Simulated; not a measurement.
# Run report: SiH₅OF, geometry relaxation (part 1 of 2)

The run: geometry relaxation of SiH₅OF. Method and program: RKS PBE-D4/6-31G*.

The input holds or restrains some coordinates. It belongs to a series of runs on one base structure; here: pulled along the bonds that form and break, towards end A.

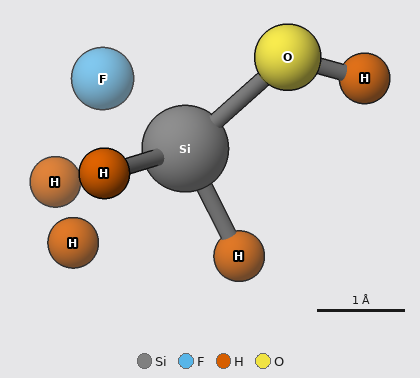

**Figure 1.** The starting structure (ball-and-stick view, seen at a tilt). Bond lengths as drawn: H–O 1.01 Å, H–Si 1.46 Å and O–Si 1.68 Å.

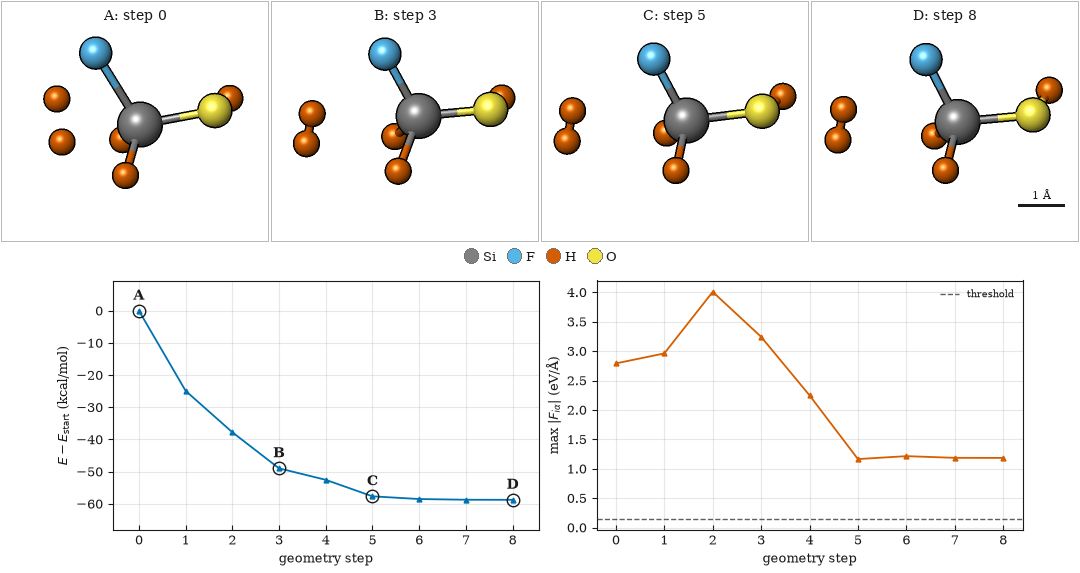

**Figure 2.** Frames of the restrained relaxation (ball-and-stick view, seen at a tilt) above the curves, on which the letters mark them (the first geometry is step 0 here and step 1 in the log).

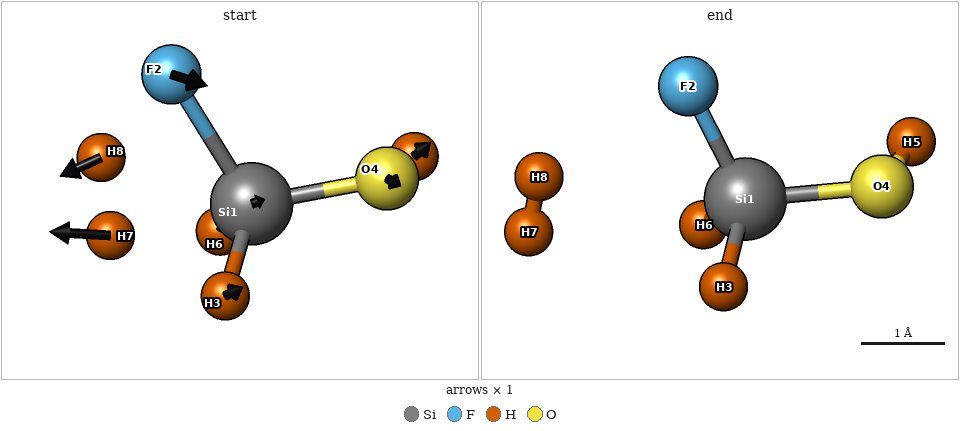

**Figure 3.** Before (left) and after (right) the restrained relaxation, at one scale (ball-and-stick view, seen at a tilt). The black arrows give the displacements, at true length. The energy falls by 58.8 kcal/mol in 8 geometry steps. The largest force component goes from 2.8 to 1.2 eV/Å. The atom that moves furthest after the best rigid fit is H7 (0.76 Å). By element the largest moves are H 0.76 Å, F 0.49 Å, O 0.22 Å, Si 0.18 Å. Among the contacts that change: Si1–F2 1.940 → 1.610 Å, H7–H8 1.005 → 0.711 Å, Si1–H6 1.459 → 1.499 Å, O4–H5 1.010 → 0.976 Å. New bonds form: H7–H8 (1.01 → 0.71 Å). Among the angles that change: Si1–O4–H5 109.5° → 115.0°, H3–Si1–O4 109.5° → 104.4°, H3–Si1–H6 109.5° → 114.1°. (Atoms are counted from 1 in the order of the input.)

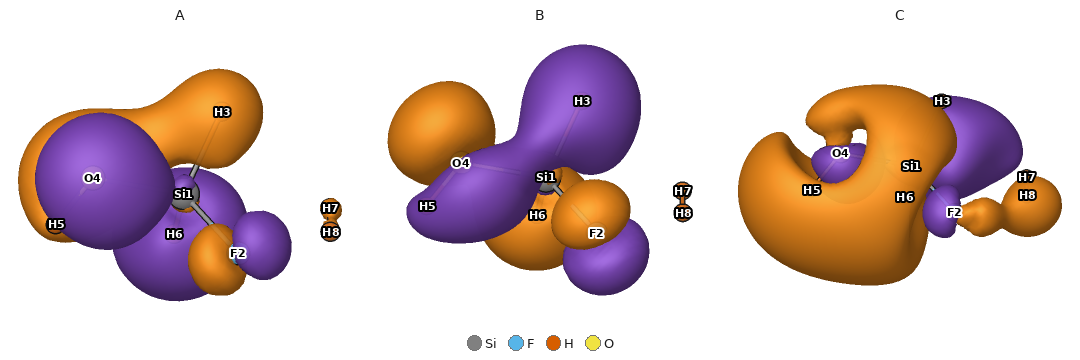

**Figure 4.** Three frontier orbitals at ±0.08 Å⁻³ᐟ² (orange and purple are the two phases). B is the HOMO−1 (−7.87 eV). It lies mainly on O4 (40 %), Si1 (20 %), F2 (15 %), H3 (10 %) and H6 (10 %). A is the HOMO (−7.47 eV). C is the LUMO (0.02 eV). Its weight (Hirshfeld) is mainly on Si1 (40 %), H5 (25 %) and O4 (20 %). The HOMO–LUMO gap is 7.49 eV between the orbital energies.

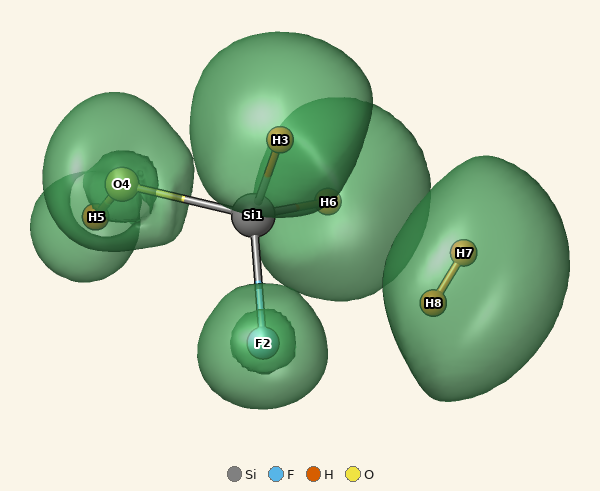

**Figure 5.** Isosurface of the electron localisation function at 0.75 (green), seen at a tilt. Core shells and regions of very low density are left out. Along the contacts the grid gives the following. Si1···H8 (2.55 Å): the ELF is only about 0.05 between them (a non-bonded, intermolecular contact). Si–F (1.61 Å): the ELF peaks at about 0.85 between the atoms.

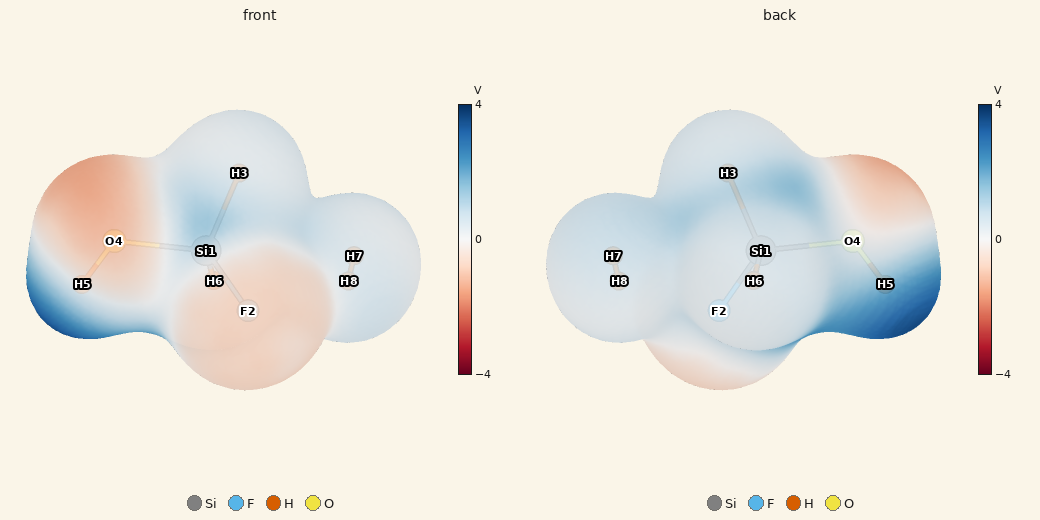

**Figure 6.** The electrostatic potential painted on the density surface at 0.004 e/bohr³, seen at a tilt and from behind; red is negative and blue positive.

The input and output of the run follow.

## Input
```yaml
crystal:
  periodic: [false, false, false]
  atoms:
    - { symbol: Si, position_ang: [0.0, 0.0, 0.0] }
    - { symbol: F, position_ang: [0.0, 0.0, 1.94] }
    - { symbol: H, position_ang: [1.3768, 0.0, -0.4862] }
    - { symbol: O, position_ang: [-0.7913, 1.3709, -0.5594] }
    - { symbol: H, position_ang: [-1.7491, 1.1401, -0.7818] }
    - { symbol: H, position_ang: [-0.6877, -1.1914, -0.4862] }
    - { symbol: H, position_ang: [0.9186, -1.3949, 0.555] }
    - { symbol: H, position_ang: [0.696, -1.057, 1.4751] }
basis:
  gaussian: { orbitals: "6-31G*" }
hamiltonian:
  xc: pbe
  dispersion: d4
relax:
  f_tol: 0.15
  max_steps: 25
  restrain:
    - { distance: [0, 6], at: 2.66, k: 30.0 }
    - { distance: [7, 1], at: 2.12, k: 30.0 }
    - { distance: [0, 1], at: 1.59, k: 30.0 }
    - { distance: [7, 6], at: 0.66, k: 30.0 }
output:
  orbitals: {}
```

Command:
```bash
dft run input.yaml --threads 1 --pin off --max-ram 2048MiB --backend cpu --events-out ev --progress --plain --runs-dir out
```

## The program's output
```
The last accepted step is kept in [file] (removed where the run ends without a failure and the disk answers)
Engine: dft, x86_64-unknown-linux-gnu
Functional definition: PBE
  parameter kappa = 0.804
  parameter beta = 0.06672455060314922
  exchange = pbe_x(kappa = kappa, mu = beta*pi^2/3)
  correlation = pbe_c(beta = beta)
701 factors; their error is unknown
mean field evaluation 1: about -12706.6992 eV, gradient 5.6e1 eV
mean field evaluation 2: about -12677.8795 eV, gradient 1.3e2 eV
mean field evaluation 4: about -12711.9025 eV, gradient 1.2e1 eV
mean field evaluation 8: about -12712.0779 eV, gradient 1.1e-1 eV
mean field -12712.07794990 eV, -467.1602481030 hartree, gradient 3.4e-5 eV, S^2 0.000000; 0 other end points of the search recorded, 0 dependent functions left out
the calculation of the forces begins
reference -12712.07798084 eV, -467.1602492399 hartree; 18, 18 occupied and 41, 41 virtual orbitals, 701 factors
relax step   1: F+E_penalty+E_count = -12712.18588103 eV  Δ(F+E_penalty+E_count) = +0.000e0 eV  max|allowed force component| = 2.791e0 eV/Å  E_restraint = 24.70818031 eV  max|allowed force component, restraints' pulls added| = 2.312e1 eV/Å  Δτ_max = 0.0000 Å  (24 SCF iters, accepted)
  distance Si 0 - H 6 = 1.7600 Å
  distance H 7 - F 1 = 1.3483 Å
  distance Si 0 - F 1 = 1.9400 Å
  distance H 7 - H 6 = 1.0051 Å
these checks for a lower state are left out or cut short: starts, cluster_reference, orbital_swaps, neighbouring_geometries, increment
701 factors; their error is unknown
mean field evaluation 16: about -12712.6213 eV, gradient 1.1e1 eV
mean field -12713.16140737 eV, -467.2000644304 hartree, gradient 7.8e-6 eV, S^2 0.000000; 0 other end points of the search recorded, 0 dependent functions left out
the calculation of the forces begins
reference -12713.16143892 eV, -467.2000655898 hartree; 18, 18 occupied and 41, 41 virtual orbitals, 701 factors
relax step   2: F+E_penalty+E_count = -12713.26546481 eV  Δ(F+E_penalty+E_count) = -1.080e0 eV  max|allowed force component| = 2.961e0 eV/Å  E_restraint = 11.38253354 eV  max|allowed force component, restraints' pulls added| = 1.600e1 eV/Å  Δτ_max = 0.1949 Å  (31 SCF iters, accepted)
  distance Si 0 - H 6 = 2.0366 Å
  distance H 7 - F 1 = 1.6036 Å
  distance Si 0 - F 1 = 1.8648 Å
  distance H 7 - H 6 = 0.8271 Å
these checks for a lower state are left out or cut short: starts, cluster_reference, orbital_swaps, neighbouring_geometries, increment
701 factors; their error is unknown
mean field -12713.71640017 eV, -467.2204600397 hartree, gradient 1.8e-5 eV, S^2 0.000000; 0 other end points of the search recorded, 0 dependent functions left out
the calculation of the forces begins
reference -12713.71643167 eV, -467.2204611972 hartree; 18, 18 occupied and 41, 41 virtual orbitals, 701 factors
relax step   3: F+E_penalty+E_count = -12713.82335301 eV  Δ(F+E_penalty+E_count) = -5.579e-1 eV  max|allowed force component| = 4.008e0 eV/Å  E_restraint = 2.77426827 eV  max|allowed force component, restraints' pulls added| = 9.101e0 eV/Å  Δτ_max = 0.1946 Å  (30 SCF iters, accepted)
  distance Si 0 - H 6 = 2.3138 Å
  distance H 7 - F 1 = 1.9124 Å
  distance Si 0 - F 1 = 1.7320 Å
  distance H 7 - H 6 = 0.7033 Å
these checks for a lower state are left out or cut short: starts, cluster_reference, orbital_swaps, neighbouring_geometries, increment
701 factors; their error is unknown
mean field evaluation 32: about -12714.1374 eV, gradient 5.7e0 eV
mean field -12714.20411273 eV, -467.2383831457 hartree, gradient 1.1e-5 eV, S^2 0.000000; 0 other end points of the search recorded, 0 dependent functions left out
the calculation of the forces begins
reference -12714.20414428 eV, -467.2383843052 hartree; 18, 18 occupied and 41, 41 virtual orbitals, 701 factors
relax step   4: F+E_penalty+E_count = -12714.30951684 eV  Δ(F+E_penalty+E_count) = -4.862e-1 eV  max|allowed force component| = 3.243e0 eV/Å  E_restraint = 0.25230039 eV  max|allowed force component, restraints' pulls added| = 3.432e0 eV/Å  Δτ_max = 0.1949 Å  (26 SCF iters, accepted)
  distance Si 0 - H 6 = 2.5450 Å
  distance H 7 - F 1 = 2.0916 Å
  distance Si 0 - F 1 = 1.6226 Å
  distance H 7 - H 6 = 0.7015 Å
these checks for a lower state are left out or cut short: starts, cluster_reference, orbital_swaps, neighbouring_geometries, increment
701 factors; their error is unknown
mean field -12714.36139334 eV, -467.2441631015 hartree, gradient 1.7e-5 eV, S^2 0.000000; 0 other end points of the search recorded, 0 dependent functions left out
the calculation of the forces begins
reference -12714.36142580 eV, -467.2441642945 hartree; 18, 18 occupied and 41, 41 virtual orbitals, 701 factors
relax step   5: F+E_penalty+E_count = -12714.46430076 eV  Δ(F+E_penalty+E_count) = -1.548e-1 eV  max|allowed force component| = 2.248e0 eV/Å  E_restraint = 0.04716763 eV  max|allowed force component, restraints' pulls added| = 2.248e0 eV/Å  Δτ_max = 0.1947 Å  (25 SCF iters, accepted)
  distance Si 0 - H 6 = 2.6637 Å
  distance H 7 - F 1 = 2.1420 Å
  distance Si 0 - F 1 = 1.6091 Å
  distance H 7 - H 6 = 0.7077 Å
these checks for a lower state are left out or cut short: starts, cluster_reference, orbital_swaps, neighbouring_geometries, increment
701 factors; their error is unknown
mean field -12714.58300394 eV, -467.2523071410 hartree, gradient 8.6e-6 eV, S^2 0.000000; 0 other end points of the search recorded, 0 dependent functions left out
the calculation of the forces begins
reference -12714.58303672 eV, -467.2523083455 hartree; 18, 18 occupied and 41, 41 virtual orbitals, 701 factors
```

The PBE-D4/6-31G* relaxation behind this (8 atoms in its input) needed 7.1 s of wall time on one thread of AMD EPYC 9R45 (Zen 5), with a peak memory of 0.15 GiB. The host was shared, so the time is rough. The program was a development build.
